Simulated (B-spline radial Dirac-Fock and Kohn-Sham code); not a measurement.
The ion Mt⁹⁰⁺ ([Ar] 3d1). Level of theory: the spherical Dirac–Fock density (average of configuration), S by Waller and Hartree; calculated with a B-spline radial code.

Predict the main features of the following plot. The X-ray form factor f and the incoherent scattering function S against sin θ/λ.

f starts at 19, the number of electrons, falls to half near sin θ/λ = 4.11 Å⁻¹, and is 18.7 at sin θ/λ = 0.50 Å⁻¹ and 18.0 at sin θ/λ = 1.00 Å⁻¹. S rises from 0 to 0.291 at sin θ/λ = 0.50 Å⁻¹ and tends to 19. The initial fall is set by Σ⟨r²⟩ = 0.145 bohr².

The result:

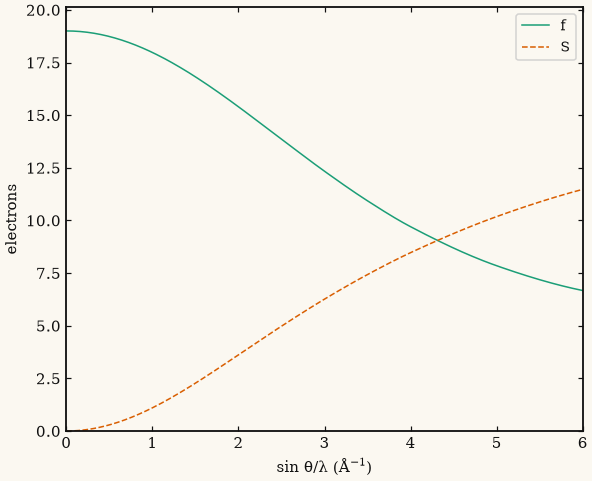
